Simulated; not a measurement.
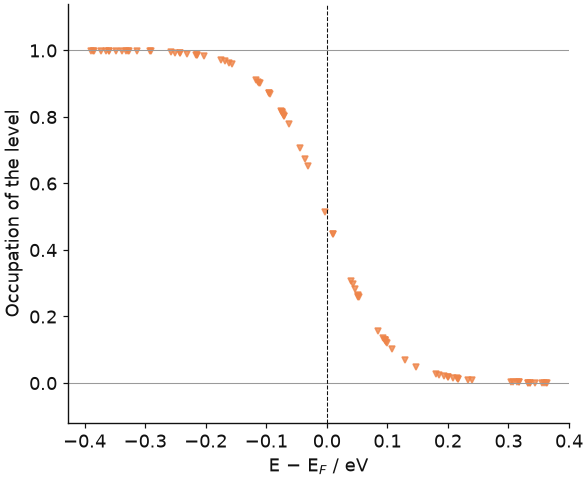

Occupations of the one-electron levels of the k mesh against their energy, from a run on LiY3, space group Pm-3m, 4 atoms in the cell, with the program.

**Name the smearing function and its width.**

Fermi-Dirac smearing with a width of 0.05 eV. The occupations stay between 0 and 1 and have long exponential tails; the slope at the Fermi level is 1/(4 × width).

Run time: the run behind this (4 atoms in its input) took 30 s (wall time) on one thread of Arm Neoverse V1. The host was shared with other jobs. The program was a development build.
